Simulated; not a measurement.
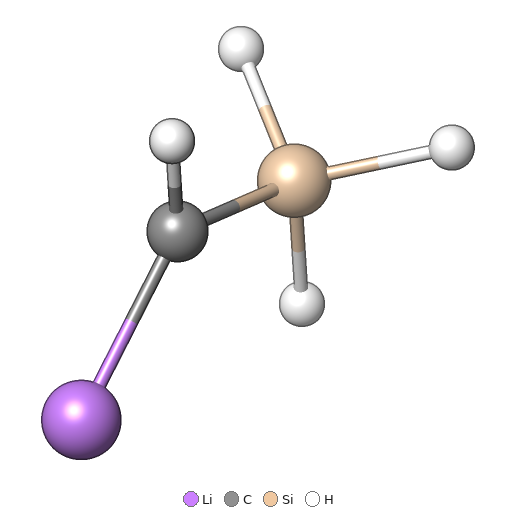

A ball-and-stick model of a molecule. Every bond is drawn as one stick, whatever its order.

The species is neutral and a spin doublet. Computed geometry: PBE0-D4/def2-TZVP optimisation. No frequency run is at hand to confirm it as a minimum.

**Count the atoms of each element.**

CH4LiSi, 7 atoms: 1 carbon, 4 hydrogen, 1 lithium and 1 silicon.

**How many atoms are distinct by symmetry?**

6: 1 Li, 1 C, 1 Si, 1 H, 2 H, 1 H.

**How many bonds of each kind are drawn?**

3 Si–H, 1 C–Li, 1 C–Si, 1 C–H. Sticks follow a distance rule.

**Give the symmetry (Schoenflies symbol).**

Cs.

The parts below concern this one geometry. Atoms keep their numbers from picture to picture.

Shape

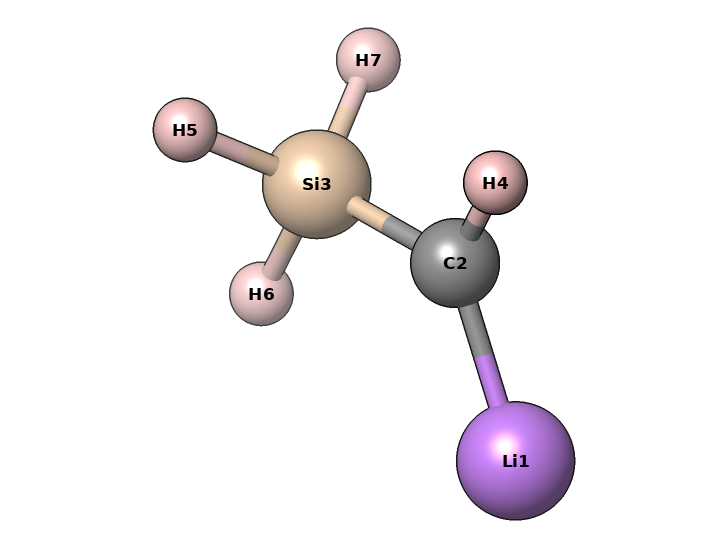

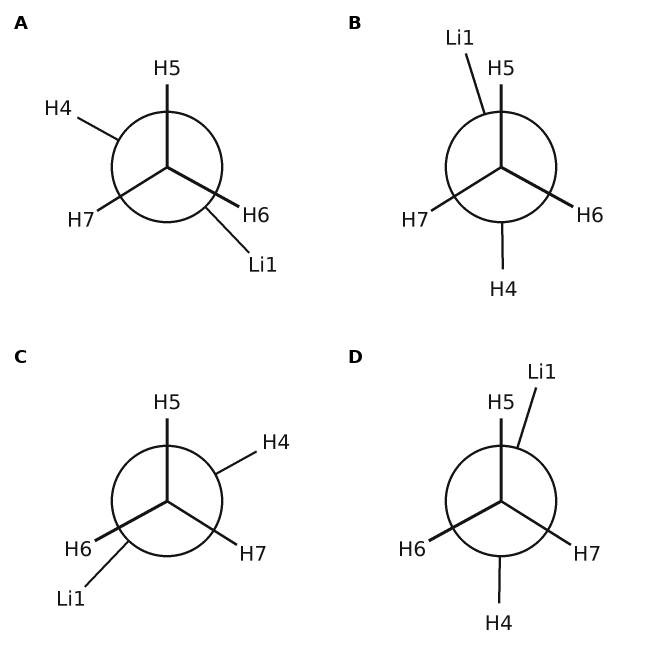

Atoms fade into the background with distance from the viewer. Bonds that would overlap in a projection are set slightly apart. No frequency run is at hand to confirm it as a minimum.

**Which Newman projection shows the view along Si3–C2, with Si3 in front?**

A. The torsion angle H5–Si3–C2–Li1 is 119°, anticlinal.

Dipole moment

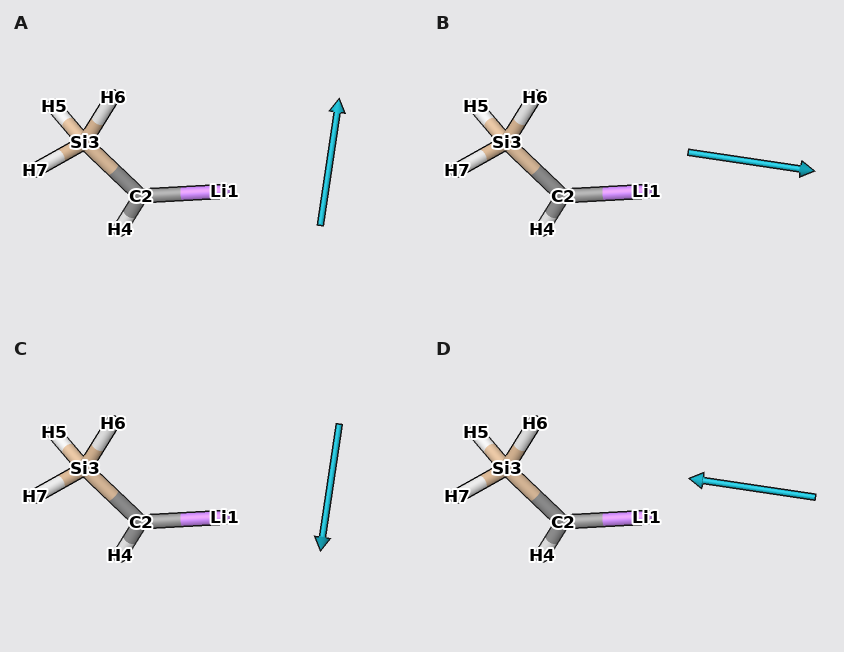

The same molecule four times, each with an arrow. No frequency run is at hand to confirm it as a minimum. Level of theory: UKS PBE0-D4/def2-TZVP.

**Which arrow points along the dipole moment, from the negative to the positive end?**

B. The dipole moment is 6.61 D; it points from the side of H5, H7 to the side of Li1 (the outermost atoms at the two ends).

Charges

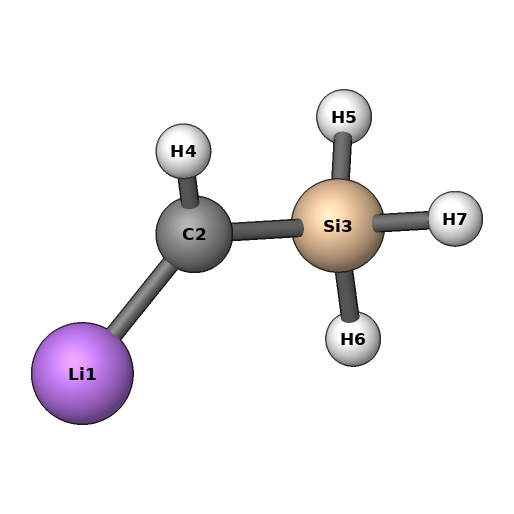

The questions are on Mulliken charges. No frequency run is at hand to confirm it as a minimum. Level of theory: UKS PBE0-D4/def2-TZVP.

List the Mulliken charges.

```tsv
atom	value (e)
Li1	0.77
C2	−0.88
Si3	0.18
H4	0.12
H5	−0.05
H6	−0.09
H7	−0.05
```

Electronic properties

No frequency run is at hand to confirm it as a minimum. Level of theory: UKS PBE0-D4/def2-TZVPP.

**Estimate the dispersion correction.**

−9.2 kJ/mol.

**What is the HOMO energy (Kohn–Sham orbital)?**

−5.41 eV.

**Give the ⟨S²⟩ of the determinant at this level.**

0.754.

Mulliken values depend strongly on the basis set and can even reverse the polarity of a bond.

Wall times with 7 atoms in the input: PBE0-D4/def2-TZVPP, 3.1 s; PBE0-D4/def2-TZVP, 22 s. They ran on 2 threads of Arm Neoverse V2. Launch command: `dft run in.yaml --threads 2 --pin off --events-out ev --progress --plain --max-ram 4352MiB`. Each time covers all that its run computed. The hosts were shared, so the times are rough. The program was a development build.
